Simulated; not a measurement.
Geometry relaxation of BSiNH$_{8}$ (part 1 of 2)

BSiNH$_{8}$, computed with RKS BLYP-D4/6-31G*.

The input holds or restrains some coordinates. It belongs to a series of runs on one base structure; here: pulled along the bonds that form and break, towards end A.

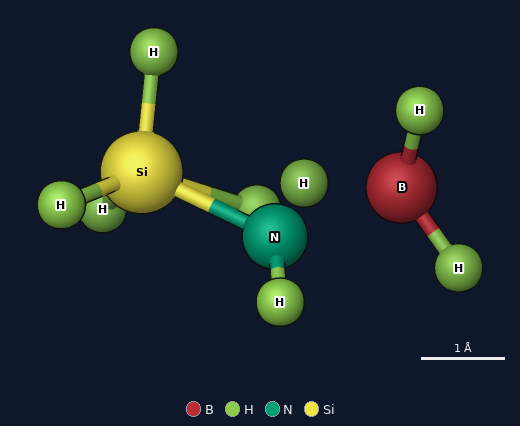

**Figure 1.** The starting structure (ball-and-stick view, seen at a tilt).

Input file
```yaml
crystal:
  periodic: [false, false, false]
  atoms:
    - { symbol: B, position_ang: [0.0, 0.0, 0.0] }
    - { symbol: H, position_ang: [0.0, 0.0, 1.54] }
    - { symbol: H, position_ang: [1.0305, 0.0, -0.595] }
    - { symbol: H, position_ang: [-1.0305, 0.0, -0.595] }
    - { symbol: "N", position_ang: [0.0773, -1.7539, 0.5833] }
    - { symbol: H, position_ang: [-0.441, -2.5119, 0.0539] }
    - { symbol: Si, position_ang: [1.0434, -2.1779, 2.0663] }
    - { symbol: H, position_ang: [1.2276, -3.6248, 2.1308] }
    - { symbol: H, position_ang: [2.3474, -1.5244, 2.0018] }
    - { symbol: H, position_ang: [0.3313, -1.7252, 3.2578] }
    - { symbol: H, position_ang: [0.0395, -0.8969, 1.5631] }
basis:
  gaussian: { orbitals: "6-31G*" }
hamiltonian:
  xc: blyp
  dispersion: d4
relax:
  f_tol: 0.15
  max_steps: 25
  restrain:
    - { distance: [0, 4], at: 2.75, k: 30.0 }
    - { distance: [10, 1], at: 1.86, k: 30.0 }
    - { distance: [0, 1], at: 1.19, k: 30.0 }
    - { distance: [10, 4], at: 1.06, k: 30.0 }
output:
  orbitals: {}
```

Launched with:
```bash
dft run input.yaml --threads 1 --pin off --max-ram 2048MiB --backend cpu --events-out ev --progress --plain --runs-dir out
```

Output
```
The last accepted step is kept in [file] (removed where the run ends without a failure and the disk answers)
Engine: dft, x86_64-unknown-linux-gnu
Functional definition: BLYP
  parameter beta = 0.0042
  parameter a = 0.04918
  parameter b = 0.132
  parameter c = 0.2533
  parameter d = 0.349
  exchange = b88_x(beta = beta)
  correlation = lyp_c(a = a, b = b, c = c, d = d)
895 factors; their error is unknown
mean field evaluation 1: about -10159.7233 eV, gradient 6.1e1 eV
mean field evaluation 2: about -10107.4015 eV, gradient 1.3e2 eV
mean field evaluation 4: about -10167.1047 eV, gradient 1.2e1 eV
mean field evaluation 8: about -10167.6101 eV, gradient 1.6e-1 eV
mean field evaluation 16: about -10167.5476 eV, gradient 1.2e-4 eV
mean field -10167.54762356 eV, -373.6504833546 hartree, gradient 2.1e-5 eV, S^2 0.000000; 0 other end points of the search recorded, 0 dependent functions left out
the calculation of the forces begins
reference -10167.54795200 eV, -373.6504954243 hartree; 17, 17 occupied and 48, 48 virtual orbitals, 895 factors
relax step   1: F+E_penalty+E_count = -10167.96398230 eV  Δ(F+E_penalty+E_count) = +0.000e0 eV  max|allowed force component| = 3.721e0 eV/Å  E_restraint = 28.74848245 eV  max|allowed force component, restraints' pulls added| = 3.339e1 eV/Å  Δτ_max = 0.0000 Å  (27 SCF iters, accepted)
  distance B 0 - N 4 = 1.8500 Å
  distance H 10 - H 1 = 0.8981 Å
  distance B 0 - H 1 = 1.5400 Å
  distance H 10 - N 4 = 1.3023 Å
these checks for a lower state are left out or cut short: starts, cluster_reference, orbital_swaps, neighbouring_geometries, increment
895 factors; their error is unknown
mean field -10167.97137895 eV, -373.6660560777 hartree, gradient 2.7e-5 eV, S^2 0.000000; 0 other end points of the search recorded, 0 dependent functions left out
[... from here on the field's lines of each further geometry are left out, up to the last ...]
relax step   2: F+E_penalty+E_count = -10168.38267201 eV  Δ(F+E_penalty+E_count) = -4.187e-1 eV  max|allowed force component| = 3.643e0 eV/Å  E_restraint = 13.86579537 eV  max|allowed force component, restraints' pulls added| = 2.194e1 eV/Å  Δτ_max = 0.1948 Å  (33 SCF iters, accepted)
relax step   3: F+E_penalty+E_count = -10169.00896560 eV  Δ(F+E_penalty+E_count) = -6.263e-1 eV  max|allowed force component| = 3.785e0 eV/Å  E_restraint = 3.64948025 eV  max|allowed force component, restraints' pulls added| = 9.783e0 eV/Å  Δτ_max = 0.1944 Å  (33 SCF iters, accepted)
relax step   4: F+E_penalty+E_count = -10169.85992041 eV  Δ(F+E_penalty+E_count) = -8.510e-1 eV  max|allowed force component| = 2.557e0 eV/Å  E_restraint = 0.26567559 eV  max|allowed force component, restraints' pulls added| = 2.608e0 eV/Å  Δτ_max = 0.1947 Å  (27 SCF iters, accepted)
relax step   5: F+E_penalty+E_count = -10170.72786753 eV  Δ(F+E_penalty+E_count) = -8.679e-1 eV  max|allowed force component| = 2.944e0 eV/Å  E_restraint = 0.06773629 eV  max|allowed force component, restraints' pulls added| = 1.821e0 eV/Å  Δτ_max = 0.1948 Å  (27 SCF iters, accepted)
relax step   6: F+E_penalty+E_count = -10171.12930972 eV  Δ(F+E_penalty+E_count) = -4.014e-1 eV  max|allowed force component| = 2.125e0 eV/Å  E_restraint = 0.03403215 eV  max|allowed force component, restraints' pulls added| = 1.152e0 eV/Å  Δτ_max = 0.2000 Å  (26 SCF iters, accepted)
relax step   7: F+E_penalty+E_count = -10171.34650994 eV  Δ(F+E_penalty+E_count) = -2.172e-1 eV  max|allowed force component| = 1.236e0 eV/Å  E_restraint = 0.01428246 eV  max|allowed force component, restraints' pulls added| = 9.065e-1 eV/Å  Δτ_max = 0.1946 Å  (26 SCF iters, accepted)
relax step   8: F+E_penalty+E_count = -10171.46050623 eV  Δ(F+E_penalty+E_count) = -1.140e-1 eV  max|allowed force component| = 1.098e0 eV/Å  E_restraint = 0.01246777 eV  max|allowed force component, restraints' pulls added| = 3.439e-1 eV/Å  Δτ_max = 0.2000 Å  (25 SCF iters, accepted)
relax step   9: F+E_penalty+E_count = -10171.49467826 eV  Δ(F+E_penalty+E_count) = -3.417e-2 eV  max|allowed force component| = 8.630e-1 eV/Å  E_restraint = 0.01380033 eV  max|allowed force component, restraints' pulls added| = 3.937e-1 eV/Å  Δτ_max = 0.1985 Å  (25 SCF iters, accepted)
relax step  10: F+E_penalty+E_count = -10171.47852876 eV  Δ(F+E_penalty+E_count) = +1.615e-2 eV  max|allowed force component| = 9.090e-1 eV/Å  E_restraint = 0.02353516 eV  max|allowed force component, restraints' pulls added| = 9.179e-1 eV/Å  Δτ_max = 0.1952 Å  (27 SCF iters, rejected (line search))
relax step  11: F+E_penalty+E_count = -10171.51296585 eV  Δ(F+E_penalty+E_count) = -1.829e-2 eV  max|allowed force component| = 8.670e-1 eV/Å  E_restraint = 0.01222796 eV  max|allowed force component, restraints' pulls added| = 1.386e-1 eV/Å  Δτ_max = 0.0976 Å  (26 SCF iters, accepted)
relax step  12: F+E_penalty+E_count = -10171.52454053 eV  Δ(F+E_penalty+E_count) = -1.157e-2 eV  max|allowed force component| = 8.787e-1 eV/Å  E_restraint = 0.01584361 eV  max|allowed force component, restraints' pulls added| = 2.554e-1 eV/Å  Δτ_max = 0.0977 Å  (26 SCF iters, accepted)
relax step  13: F+E_penalty+E_count = -10171.53237054 eV  Δ(F+E_penalty+E_count) = -7.830e-3 eV  max|allowed force component| = 8.813e-1 eV/Å  E_restraint = 0.01181133 eV  max|allowed force component, restraints' pulls added| = 6.702e-2 eV/Å  Δτ_max = 0.1500 Å  (25 SCF iters, accepted)
relax step  14: F+E_penalty+E_count = -10171.53790572 eV  Δ(F+E_penalty+E_count) = -5.535e-3 eV  max|allowed force component| = 9.058e-1 eV/Å  E_restraint = 0.02387069 eV  max|allowed force component, restraints' pulls added| = 5.647e-1 eV/Å  Δτ_max = 0.1914 Å  (26 SCF iters, rejected (line search))
relax step  15: F+E_penalty+E_count = -10171.53604512 eV  Δ(F+E_penalty+E_count) = -3.675e-3 eV  max|allowed force component| = 8.924e-1 eV/Å  E_restraint = 0.01111122 eV  max|allowed force component, restraints' pulls added| = 1.026e-1 eV/Å  Δτ_max = 0.0940 Å  (25 SCF iters, accepted)
relax step  16: F+E_penalty+E_count = -10171.52536042 eV  Δ(F+E_penalty+E_count) = +1.068e-2 eV  max|allowed force component| = 9.598e-1 eV/Å  E_restraint = 0.01454876 eV  max|allowed force component, restraints' pulls added| = 6.134e-1 eV/Å  Δτ_max = 0.0994 Å  (26 SCF iters, rejected (line search))
the calculation of the forces begins
reference -10171.18453475 eV, -373.7841373754 hartree; 17, 17 occupied and 48, 48 virtual orbitals, 895 factors
relax step  17: F+E_penalty+E_count = -10171.54020801 eV  Δ(F+E_penalty+E_count) = -4.163e-3 eV  max|allowed force component| = 9.020e-1 eV/Å  E_restraint = 0.01216933 eV  max|allowed force component, restraints' pulls added| = 9.522e-2 eV/Å  Δτ_max = 0.0481 Å  (25 SCF iters, accepted)
```

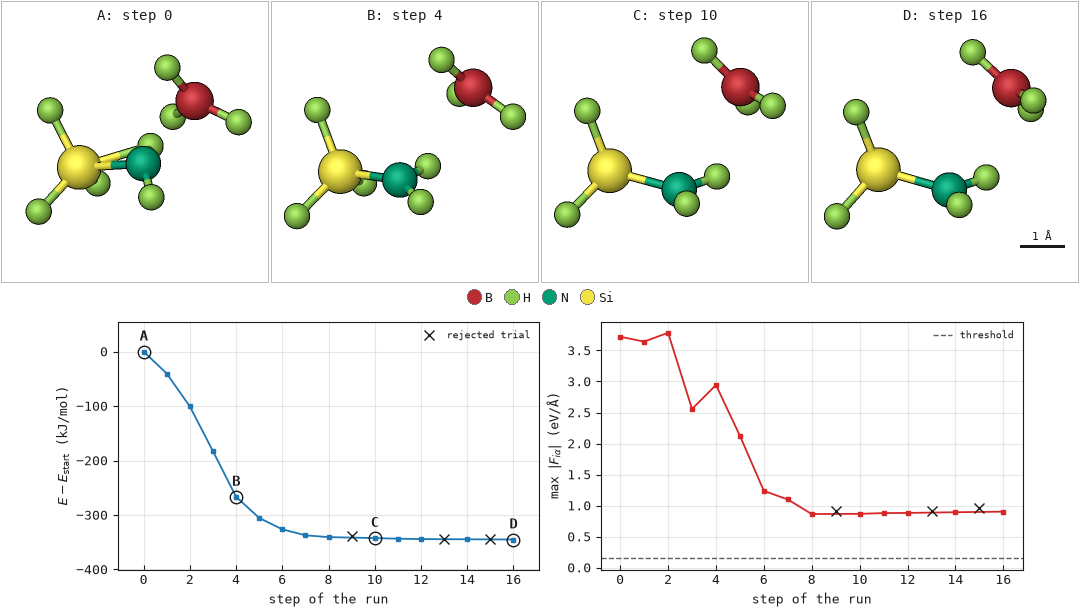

**Figure 2.** Frames of the restrained relaxation (ball-and-stick view, seen at a tilt) above the curves, on which the letters mark them (the first geometry is step 0 here and step 1 in the log).

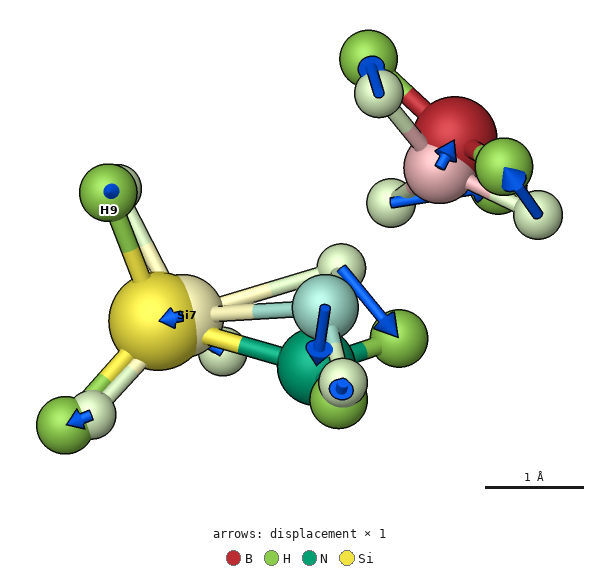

**Figure 3.** Start (faint) and end (solid) with the displacements as blue arrows, at true length (ball-and-stick view, seen at a tilt). The two geometries are laid on each other by the best rigid fit. H2 moves most after the best rigid fit: 1.16 Å. Largest moves by element: H 1.16 Å, N 0.80 Å, B 0.34 Å, Si 0.26 Å. Distances before and after: Si7–H11 1.704 → 2.467 Å, B1–H2 1.540 → 1.198 Å, N5–H11 1.302 → 1.039 Å, N5–Si7 1.820 → 1.754 Å. New bonds form: B1–H2 (1.54 → 1.20 Å). Among the angles that change: Si7–N5–H11 63.6° → 122.0°, H6–N5–H11 146.3° → 112.5°, N5–Si7–H9 109.5° → 116.3°. Over 16 geometry steps the energy falls by 345.1 kJ/mol. The largest force component goes from 3.7 to 0.9 eV/Å. The line search rejected the trial steps at points 9, 13, 15 (counted from 0) and went back. (Atoms are counted from 1 in the order of the input.)

```
  distance B 0 - N 4 = 2.7355 Å
  distance H 10 - H 1 = 1.8709 Å
  distance B 0 - H 1 = 1.1976 Å
  distance H 10 - N 4 = 1.0394 Å
895 factors; their error is unknown
mean field -10171.18419721 eV, -373.7841249710 hartree, gradient 2.3e-5 eV, S^2 0.000000; 1 other end points of the search recorded, 0 dependent functions left out
the calculation of the forces begins
reference -10171.18453475 eV, -373.7841373754 hartree; 17, 17 occupied and 48, 48 virtual orbitals, 895 factors
Total energy: -10171.54054555 eV, -373.7972205311 hartree
Atom 0 at     0.046193     0.345336    -0.028058 Å, force     0.115012    -0.431448     0.016739 eV/Å
Atom 1 at    -0.739323     0.571911     0.847055 Å, force    -0.098672     0.325678     0.014089 eV/Å
Atom 2 at     1.216815     0.548929     0.155435 Å, force    -0.095216    -0.007971    -0.009933 eV/Å
Atom 3 at    -0.359906     0.001025    -1.108500 Å, force     0.041199     0.030379     0.092124 eV/Å
Atom 4 at    -0.267721    -2.080297     1.196953 Å, force    -0.267371     0.902045    -0.084423 eV/Å
Atom 5 at    -0.508754    -2.565288     0.333871 Å, force    -0.005299     0.003603    -0.003286 eV/Å
Atom 6 at     1.208892    -2.374593     2.097003 Å, force     0.003463     0.005389    -0.000251 eV/Å
Atom 7 at     1.392452    -3.856793     2.205110 Å, force    -0.000863     0.010781     0.004835 eV/Å
Atom 8 at     2.469610    -1.808817     1.511092 Å, force    -0.018479    -0.020283     0.001170 eV/Å
Atom 9 at     1.010386    -1.768540     3.449574 Å, force     0.008346    -0.006624    -0.021267 eV/Å
Atom 10 at    -0.843142    -1.227872     1.347465 Å, force     0.317880    -0.811549    -0.009797 eV/Å
Dipole moment:    -0.129233    -0.123582    -0.051317 e Å
```

Trajectory as extended XYZ (Å, eV, eV/Å), 17 frames, from step=1 to step=17
```
11
Properties=species:S:1:pos:R:3:forces:R:3 step=1 energy=-10167.96398
B     0.0000    0.0000    0.0000    0.6934  -3.7211   1.0384
H     0.0000    0.0000    1.5400    0.0452   3.6750  -0.6169
H     1.0305    0.0000   -0.5950    0.3710   1.1982   0.3445
H    -1.0305    0.0000   -0.5950   -0.5345   0.8420   0.6651
N     0.0773   -1.7539    0.5833    0.9831  -1.1577  -0.2612
H    -0.4410   -2.5119    0.0539    0.2198   0.7668   1.1658
Si    1.0434   -2.1779    2.0663    0.7681  -1.6477  -1.4975
H     1.2276   -3.6248    2.1308   -0.0099  -0.6816   0.1002
H     2.3474   -1.5244    2.0018    0.5650   0.3226   0.1296
H     0.3313   -1.7252    3.2578   -0.2486   0.1916   0.7636
H     0.0395   -0.8969    1.5631   -2.8524   0.2118  -1.8315
11
Properties=species:S:1:pos:R:3:forces:R:3 step=2 energy=-10168.38267
B     0.0001    0.1172    0.0220    0.5201  -2.5377   1.5355
H    -0.0062    0.1784    1.4619    0.0031   1.6741  -1.8030
H     1.0316    0.0138   -0.5895    0.0805   0.9390   0.3862
H    -1.0333    0.0102   -0.5864   -0.1928   0.6071   0.5441
N     0.0892   -1.8743    0.6404    2.1011   1.7069   1.3511
H    -0.4466   -2.5256    0.0599   -0.7929   0.2036   0.9805
Si    1.0612   -2.2037    2.0738    1.2946  -2.1052  -0.5568
H     1.2293   -3.6361    2.1331    0.2398  -1.0450   0.3891
H     2.3528   -1.5216    2.0028    0.4921   0.3074   0.0539
H     0.3309   -1.7250    3.2626   -0.1029   0.1497   0.5346
H     0.0164   -1.0485    1.5265   -3.6426   0.1002  -3.4151
11
Properties=species:S:1:pos:R:3:forces:R:3 step=3 energy=-10169.00897
B    -0.0028    0.2820    0.0490    0.3818  -2.6417   0.6385
H     0.0009    0.3378    1.3509   -0.0608   1.2395  -1.6963
H     1.0272    0.0247   -0.5815   -0.3632   1.0969   0.5270
H    -1.0307    0.0160   -0.5789    0.2532   0.8402   0.5827
N     0.1216   -1.9879    0.7158    1.1945   1.8130   0.6631
H    -0.4630   -2.5255    0.0761   -0.6284   0.4775   0.8746
Si    1.0883   -2.2387    2.0857    1.8569  -2.0634   0.7057
H     1.2372   -3.6567    2.1433    0.5547  -1.4453   0.6483
H     2.3596   -1.5170    2.0029    0.5132   0.2489   0.0688
H     0.3321   -1.7239    3.2669    0.0831   0.0646   0.2616
H    -0.0448   -1.2258    1.4769   -3.7850   0.3698  -3.2740
11
Properties=species:S:1:pos:R:3:forces:R:3 step=4 energy=-10169.85992
B    -0.0054    0.3942    0.0274    0.2960  -2.5567  -0.2421
H     0.0298    0.4767    1.2176   -0.1231   1.0135   0.1576
H     0.9954    0.0922   -0.5606    0.2522   0.9037  -0.0593
H    -1.0061    0.0692   -0.5582   -0.2780   0.7669   0.1126
N     0.1360   -2.1104    0.7828   -0.1963   2.1017   0.0425
H    -0.4752   -2.5311    0.0994   -0.3036  -0.0300   0.2834
Si    1.1289   -2.2996    2.1138    1.4051  -1.1676   1.0667
H     1.2836   -3.7262    2.1905    0.7087  -1.1802   0.7027
H     2.3781   -1.5138    2.0107    0.3710   0.0017   0.0817
H     0.3465   -1.7300    3.2735    0.2725  -0.1188   0.1013
H    -0.1861   -1.3362    1.4101   -2.4046   0.2658  -2.2469
11
Properties=species:S:1:pos:R:3:forces:R:3 step=5 energy=-10170.72787
B     0.0025    0.3869    0.0018    0.2568  -1.4824  -0.2975
H     0.0217    0.5576    1.1992   -0.0524   0.5004  -0.2056
H     1.0479    0.2141   -0.6028   -0.3845   0.5347   0.2207
H    -1.0508    0.1722   -0.5810    0.3361   0.4211   0.2611
N     0.0919   -2.1790    0.8255   -0.7086   2.9436   0.7832
H    -0.4919   -2.5923    0.1158   -0.0149  -0.3838   0.0065
Si    1.1513   -2.3562    2.1506    0.6107  -0.9064   0.3836
H     1.3810   -3.8189    2.2894    0.3882  -0.1047   0.3550
H     2.4042   -1.5389    2.0257    0.0702  -0.2277  -0.0032
H     0.3928   -1.7582    3.3046    0.2164  -0.1621   0.1330
H    -0.3252   -1.3022    1.2781   -0.7181  -1.1328  -1.6369
```

The BLYP-D4/6-31G* relaxation behind this (11 atoms in its input) took 42 s of wall time on one thread of Intel Xeon Platinum 8259CL (Skylake/Cascade Lake), with a peak memory of 0.16 GiB. The host was shared with other jobs. The program was a development build.
